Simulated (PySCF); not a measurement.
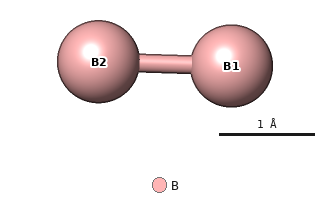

The structure (ball-and-stick view, seen at a tilt; atoms are numbered from 1 in the order of the input).

Single-point calculation of B2 (charge +1)

The run: single-point calculation of B2, charge +1, multiplicity 2. Method and program: wB97X-V/cc-pVDZ, UKS (PySCF 2.14.0).

The geometry is that of the parent species in another charge or spin state. The geometry comes from this level: GFN2-xTB.

## The input (job.py)
```python
from pyscf import gto, dft

mol = gto.M(
    atom='B 0.000000 0.000000 0.000000; B 0.000000 0.000000 1.405120',
    charge=1,
    basis='cc-pvdz',
    verbose=3,
    max_memory=1860,
    spin=1,
)

myscf = dft.UKS(mol, xc='wb97x-v')
myscf.conv_tol = 1e-10
myscf.nlcgrids.level = 1
myscf.grids.level = 4
myscf.kernel()
if not myscf.converged:
    myscf = myscf.newton().run(myscf.mo_coeff, myscf.mo_occ)

e_final = myscf.e_tot
print('Final energy', e_final)
```

Command:
```bash
OMP_NUM_THREADS=1 python job.py
```

## Log
```
WARN: HOMO -0.162150909692613 >= LUMO -0.162150909692613

converged SCF energy = -48.9688171828637  <S^2> = 0.75150791  2S+1 = 2.0015073
Final energy -48.96881718286366
```

## Results in brief

| quantity | value |
| --- | --- |
| outcome | converged |
| total energy | −48.968817 hartree |
| basis functions | 28 |
| ⟨S²⟩ | 0.752 |
| hardware | 1 thread of Arm Neoverse V2, 24 GiB of memory available, shared host |
| wall time | 4.8 s |
| peak memory | 0.18 GiB |

## Remarks

Also noted for this run: dipole of an ion depends on the origin.
